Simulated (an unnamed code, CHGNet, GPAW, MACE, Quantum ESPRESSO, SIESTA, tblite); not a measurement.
**Running AlP(100) slab, H on both faces (108 atoms) with tblite**

Aim: run AlP(100) slab, H on both faces (108 atoms) in tblite and see how near its forces come to a plane-wave reference.

Calculated with tblite 0.8.0; the method is named at each step.

### Step 1. Set-up

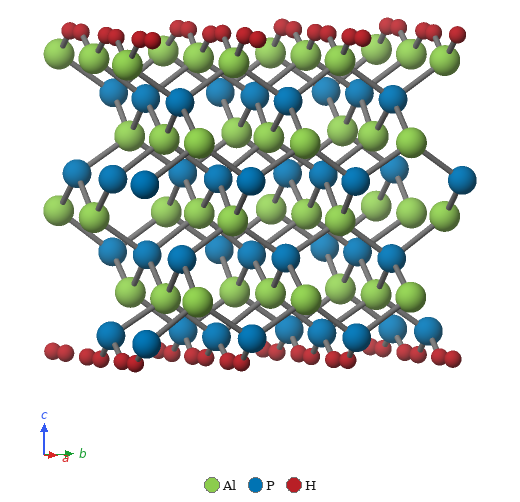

The starting structure, seen from the side, with the c axis up (aluminium green, phosphorus blue, hydrogen red). Bonds to atoms that aren't drawn are left out. Some periodic images of atoms are drawn too.

The cell holds 108 atoms: 36 Al, 36 P and 36 H. Cell: a = 11.589 Å, b = 11.589 Å, c = 21.292 Å, α = 90.0°, β = 90.0°, γ = 90.0°. It derives from AlP (zinc-blende). Zinc-blende AlP (a = 5.463 Å), (100) slab of 8 atomic planes, 3 x 3 surface cells, H on the broken bonds of both faces, 10 Å of vacuum; displaced by a Gaussian of 0.02 Å. Then every atom was moved at random, 0.03 Å r.m.s. a Cartesian component (hydrogen 0.6 of that). Regions: slab, 72 atoms (36 Al and 36 P); hydrogen, 36 atoms (36 H). Vacuum lies along c.

The yardstick, on the same geometry:

```
method                 : Kohn-Sham DFT, PBE, SSSP efficiency 1.3.0 pseudopotentials, plane waves (Quantum ESPRESSO 7.5); sssp-pbe-1.3.0-efficiency, cutoffs 45/360 Ry, Γ point
r.m.s. force component : 0.6466 eV/Å
longest force          : 3.713 eV/Å
time                   : 7.6 min on 4 MPI ranks of Arm Neoverse V2, shared host
CPU time               : 30 min
```

### Step 2. GFN1-xTB

Method: GFN1-xTB tight binding, diagonalisation.

Contents of run.py:

```python
import numpy as np
from ase.io import read
from tblite.ase import TBLite

atoms = read("structure.xyz")
atoms.calc = TBLite(method="GFN1-xTB", electronic_temperature=580, accuracy=1.0, max_iterations=250, mixer_damping=0.1, verbosity=1)
energy = atoms.get_potential_energy()
forces = atoms.get_forces()
print(f"energy {energy:.6f} eV")
print("forces (eV/A)")
for i, (a, f) in enumerate(zip(atoms, forces)):
    print(f"{i:4d} {a.symbol:2s} {f[0]:10.5f} {f[1]:10.5f} {f[2]:10.5f}")
print("charges (e)")
print(np.array2string(atoms.get_charges(), precision=4, suppress_small=True, max_line_width=110, threshold=100000))
```

Contents of structure.xyz:

```xyz
108
Lattice="11.58877 0.00000 0.00000 0.00000 11.58877 0.00000 0.00000 0.00000 21.29230" Properties=species:S:1:pos:R:3 pbc="T T T"
Al 3.07705 1.97218 7.18189
P 3.13523 3.87725 5.82302
Al 1.15273 3.90994 9.86813
P 1.21983 1.92953 8.50968
Al 3.08273 1.94541 12.61292
P 3.06372 3.89105 11.29471
Al 1.12191 3.81131 15.45757
P 1.18588 1.97994 14.03205
Al 3.09861 5.77700 7.14101
P 3.09096 7.76876 5.81024
Al 1.17777 7.73226 9.91157
P 1.17359 5.84225 8.52927
Al 3.07241 5.85465 12.66934
P 3.09200 7.70560 11.23637
Al 1.15737 7.71430 15.33897
P 1.21624 5.86114 13.99479
Al 3.08377 9.63792 7.19446
P 3.10081 11.54508 5.78043
Al 1.15030 11.57405 9.96480
P 1.16305 9.69088 8.55631
Al 3.13975 9.69760 12.68702
P 3.12086 0.00997 11.33410
Al 1.18275 11.57567 15.40902
P 1.15691 9.74268 13.97478
Al 6.97273 1.98620 7.12802
P 7.00912 3.83252 5.77618
Al 5.01678 3.85373 9.97757
P 5.00334 1.95456 8.56760
Al 6.94353 1.94691 12.65827
P 6.92649 3.92164 11.25958
Al 4.99198 3.83449 15.38007
P 4.97842 1.91342 13.99628
Al 6.93159 5.82996 7.25429
P 6.92255 7.71024 5.84963
Al 5.04169 7.76494 9.90198
P 4.95826 5.78430 8.50713
Al 6.93066 5.77016 12.66807
P 6.96056 7.74802 11.34326
Al 5.06649 7.73017 15.41541
P 5.07380 5.86658 14.03184
Al 6.88570 9.70003 7.15741
P 6.97146 11.58019 5.86347
Al 5.06035 0.00232 9.88921
P 5.02188 9.62946 8.55972
Al 6.98606 9.56328 12.66253
P 6.99707 0.05586 11.30408
Al 5.03996 0.00058 15.40519
P 4.96799 9.71637 14.07229
Al 10.89414 1.88086 7.16912
P 10.88869 3.86625 5.87540
Al 8.85115 3.82777 9.88027
P 8.95453 1.93857 8.57271
Al 10.82345 1.96233 12.68233
P 10.88186 3.83055 11.33964
Al 8.86506 3.86346 15.37155
P 8.86668 1.89279 14.02311
[... 48 atom lines left out ...]
H 9.70594 11.58158 5.00688
H 0.42832 0.00684 5.05032
H 10.13218 0.02410 16.29138
H 7.55901 11.57475 16.25135
```

Started as:

```bash
OMP_NUM_THREADS=1 python run.py > output.txt
```

What it wrote:

```text
------------------------------------------------------------
  cycle        total energy    energy error   density error
------------------------------------------------------------
      1     -159.6419765936  -1.6000303E+02   3.9716141E-01
      2     -160.7882969913  -1.1463204E+00   3.1958591E-01
      3     -157.2841146851   3.5041823E+00   2.4652287E-01
      4     -159.6724508359  -2.3883362E+00   1.4918522E-01
      5     -160.2026128352  -5.3016200E-01   6.8998386E-02
      6     -161.5966374515  -1.3940246E+00   3.4335245E-02
      7     -161.8943339376  -2.9769649E-01   1.7350099E-02
      8     -161.9540998335  -5.9765896E-02   7.5687230E-03
      9     -161.9528990970   1.2007364E-03   6.4627819E-03
     10     -161.9506234717   2.2756253E-03   5.6431037E-03
     11     -161.9537908196  -3.1673479E-03   3.6375332E-03
     12     -161.9536489264   1.4189326E-04   2.6428161E-03
     13     -161.9558460519  -2.1971256E-03   1.0524347E-03
     14     -161.9558708112  -2.4759248E-05   7.3057008E-04
     15     -161.9554609593   4.0985185E-04   9.7590158E-04
     16     -161.9559096389  -4.4867956E-04   1.2500280E-04
     17     -161.9559064792   3.1597456E-06   1.1213760E-04
     18     -161.9559090479  -2.5687549E-06   7.7773374E-05
     19     -161.9558985004   1.0547480E-05   1.5923032E-04
     20     -161.9559094670  -1.0966592E-05   5.4557226E-05
     21     -161.9559100520  -5.8501962E-07   4.0975032E-05
     22     -161.9559108394  -7.8734470E-07   4.5704888E-06
------------------------------------------------------------
energy -4407.044809 eV
forces (eV/A)
   0 Al    0.60009   -0.74756    0.21850
   1 P    -1.02283   -0.19699   -0.37961
   2 Al    0.05352   -0.27390    0.85090
   3 P    -0.51429    0.00252   -0.14954
   4 Al   -0.10990    0.22361    0.50095
   5 P     0.05828    0.12399   -0.48854
   6 Al    0.92746    0.71630   -0.86039
   7 P    -0.13777   -0.58918   -0.03568
   8 Al   -0.28388    0.62809    0.61937
   9 P    -0.70815   -0.53856    0.39828
  10 Al   -0.33855    0.20250    0.74512
  11 P     0.12884   -0.18489   -0.94258
  12 Al    0.71037   -0.24867    0.12466
  13 P     0.20638    0.67497   -0.04913
  14 Al    0.08260    0.66825    0.27543
  15 P    -0.92919   -0.92540    0.17956
  16 Al    0.01649    0.38927    0.78804
  17 P    -0.04159    0.41558    1.43686
  18 Al    0.41410    0.26871    0.48520
  19 P     0.31303   -0.22528   -0.61744
  20 Al   -0.41496   -0.48522   -0.14236
  21 P    -0.06973   -0.07317   -1.13162
  22 Al   -0.31597    0.53150   -0.37213
  23 P     0.11758   -0.68289    0.22693
[...]
100 H     1.00789   -0.04453   -0.38771
 101 H    -0.36310   -0.05542   -0.92526
 102 H     2.10511    0.06841    0.28064
 103 H    -1.93642   -0.04666    0.32209
 104 H    -0.42644   -0.02371   -2.00815
 105 H    -1.19335    0.02085   -0.92564
 106 H    -1.63237   -0.06457    0.34926
 107 H     2.25618   -0.07345    0.11541
charges (e)
[ 0.0617 -0.051   0.1755 -0.1467  0.1909 -0.1738  0.1971 -0.1742  0.0638 -0.07    0.1769 -0.1467  0.1902
 -0.1746  0.1812 -0.175   0.0655 -0.0893  0.1752 -0.146   0.189  -0.1705  0.1847 -0.1703  0.0488 -0.0811
  0.1769 -0.1516  0.1847 -0.1641  0.1822 -0.1723  0.0582 -0.0518  0.1741 -0.1535  0.1896 -0.1698  0.1937
 -0.1736  0.0542 -0.0458  0.1693 -0.1389  0.1861 -0.1757  0.1716 -0.1718  0.0674 -0.0595  0.1722 -0.1542
  0.1881 -0.1753  0.1839 -0.1643  0.07   -0.0709  0.1732 -0.1462  0.1861 -0.1701  0.1885 -0.1676  0.0592
 -0.1035  0.1745 -0.1514  0.1877 -0.1627  0.1861 -0.1711  0.0549  0.0371 -0.0607 -0.0879  0.0429  0.0557
 -0.0834 -0.0745  0.0552  0.0561 -0.0515 -0.0844  0.0457  0.0616 -0.0768 -0.0742  0.0314  0.0406 -0.0699
 -0.078   0.0438  0.0391 -0.0665 -0.0463  0.0285  0.052  -0.0698 -0.1041  0.0476  0.054  -0.0887 -0.0626
  0.074   0.0615 -0.0761 -0.0696]
```

Hardware: 1 thread of Arm Neoverse V2, shared host.

Banners, paths, timers and routine set-up lines are dropped from the logs unmarked, and long logs keep their key lines alone; longer cuts are marked.

Against the reference:

| Quantity | Value |
| --- | --- |
| r.m.s. force component | 0.7772 eV/Å |
| r.m.s. difference of force components | 620.7 meV/Å |
| longest difference of force vectors | 2573 meV/Å |
| force difference over r.m.s. force | 96 % |
| slope of forces against the reference's | 0.7617 |
| correlation of force components | 0.6337 |

Length of the force difference by element (eV/Å):

| element | atoms | mean | most |
| --- | --- | --- | --- |
| Al | 36 | 0.32 | 0.94 |
| H | 36 | 1.7 | 2.6 |
| P | 36 | 0.34 | 1.0 |

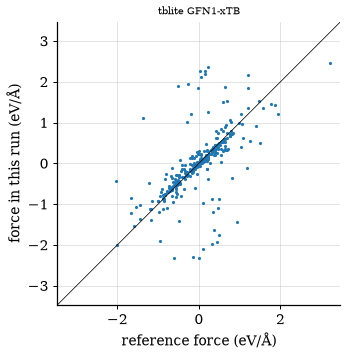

Force components against those of the reference; the line marks equality.

Local excerpt of 9 atoms (numbers count through the whole input) about P66, which bears the longest force; x, y, z are measured from there.

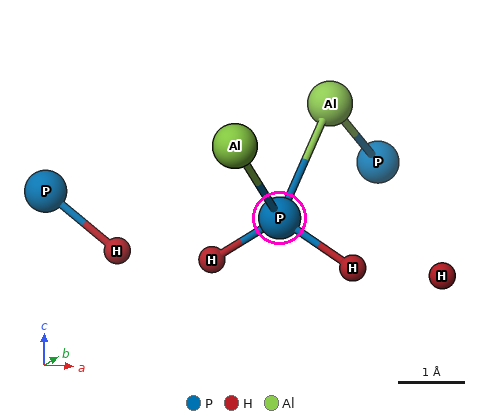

The atoms of the table, within 3.8 Å (arrows a, b, c point along x, y, z); some may hide others; the central atom is ringed.

| atom | x | y | z | distance (Å) | bonds | Mulliken charge (e) | Fx | Fy | Fz (eV/Å) |
| --- | --- | --- | --- | --- | --- | --- | --- | --- | --- |
| P66 | 0.00 | 0.00 | 0.00 | 0.00 | 4 | -0.10 | 1.46 | -0.43 | 2.46 |
| H105 | -1.09 | -0.05 | -0.72 | 1.31 | 1 | 0.07 | -0.43 | -0.02 | -2.01 |
| H106 | 1.22 | -0.04 | -0.68 | 1.39 | 1 | 0.06 | -1.19 | 0.02 | -0.93 |
| Al49 | 0.09 | 1.84 | 1.44 | 2.34 | 4 | 0.07 | -0.33 | 0.20 | 0.80 |
| Al65 | 0.05 | -1.96 | 1.50 | 2.47 | 4 | 0.06 | -0.05 | 0.33 | -0.04 |
| H93 | -2.66 | -0.02 | -0.71 | 2.76 | 1 | 0.04 | -1.42 | -0.03 | -0.27 |
| H81 | 2.70 | -0.06 | -0.68 | 2.78 | 1 | 0.06 | 1.22 | 0.01 | -0.80 |
| P50 | 0.09 | 3.82 | 0.15 | 3.83 | 4 | -0.06 | -1.22 | 0.02 | 0.04 |
| P42 | -3.83 | -0.05 | 0.13 | 3.83 | 4 | -0.05 | -0.31 | 0.42 | -0.80 |

Atoms are counted from 1 here, from 0 in the log.

Forces lie 96 % from the reference's.

The difference per atom is largest on H (1.7 eV/Å on average, against 0.34 on P).

### Step 3. Summary of results

* force difference from the reference: tblite GFN1-xTB, 96 %

What this shows: Tight binding differs by 96 % (tblite GFN1-xTB); it is another model, with fitted parameters of its own, and the xTB methods hold dispersion. Periodic xTB results under one method name differ between programs and library versions. Caps of real hydrogen don't mimic the fractional bonds of a polar compound, so surface states and strained caps may belong to the model. The electronic-structure runs sample only Γ, in a cell whose shortest periodic width is 12 Å, which is coarse for a cell with partly filled levels.

[Also dropped from logs without a mark: logging warnings of Python, and SIESTA's first energy breakdown and zero terms.]

[Logs are printed without paths, hosts, clocks, repeated set-up lines and the standing remarks that a program may print on its own settings, such as how far it seeks lower states.]

[Hosts, paths, dates, database ids (printed as entryN), source tags and the programs' standing remarks are cut or masked in the printed files.]
